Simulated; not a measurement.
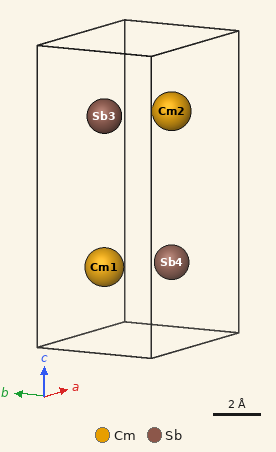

Starting structure of a crystal of CmSb (built on the hBN type) (coarse preliminary run). The picture is a spheres-only view of the cell of the calculation, seen from a free direction.

Case: volume 78.454 Å^3/atom.

The calculation used DFT PBEsol, scalar-relativistic, plane waves, PAW.

Input
```yaml
crystal:
  lattice:
    - [5.1452796493, 0.0, 0.0]
    - [-2.5726398247, 4.4559428859, 0.0]
    - [0.0, 0.0, 13.6876492319]
  atoms:
    - { symbol: Cm, position: [0.3333333333, 0.6666666667, 0.25], spin: 7.32 }
    - { symbol: Cm, position: [0.6666666667, 0.3333333333, 0.75], spin: 7.32 }
    - { symbol: Sb, position: [0.3333333333, 0.6666666667, 0.75] }
    - { symbol: Sb, position: [0.6666666667, 0.3333333333, 0.25] }
basis:
  ecutwfc: 420
  ecutrho_ratio: 4
kpoints:
  mp_grid: { grid: [4, 4, 2] }
hamiltonian:
  xc: pbesol
scf:
  occupations: { method: gaussian, width: 0.05 }
output:
  forces: true
  stress: true
  eigenvalues: true
  populations: true
magnetization:
  spin_polarized: true
relax:
  f_tol: 0.01
  max_steps: 40
  cell: { stress_tol: 0.1, fix: [volume] }
```

**Where does the relaxation end?**

Over 1 accepted move (2 points after the start) the energy falls by 0.6 meV per atom. All forces vanish by symmetry, so only the cell relaxes. Pressure: −0.39 GPa at the start and −0.22 GPa at the end. At 1 point the geometry stayed and the basis and grid were re-selected for the new cell (energy shift of less than 0.05 meV per atom at most each time). The atoms keep their places relative to the cell (all moves are under 0.005 Å). The drawn cell changes at constant volume: a = b 5.145 → 5.129 Å (−0.3 %), c 13.688 → 13.773 Å (+0.6 %). Near-neighbour distances that change, for instance: Cm1–Sb4 2.971 → 2.961 Å. The space group stays P6_3/mmc (No. 194). The run may lie on a higher electronic state than the lowest, so the end point isn't shown to be the ground-state structure.

Final geometry:

```xyz
4
Lattice="5.1293 0.0000 0.0000 -2.5646 4.4421 0.0000 0.0000 0.0000 13.7731" Properties=species:S:1:pos:R:3 pbc="T T T"
Cm    0.0000    2.9614    3.4433
Cm    2.5646    1.4807   10.3299
Sb    0.0000    2.9614   10.3299
Sb    2.5646    1.4807    3.4433
```

Timing: the PBEsol fixed-volume relaxation behind this (4 atoms in its input) took 39 s of wall time on 4 threads (processor not recorded). The program was a development build.
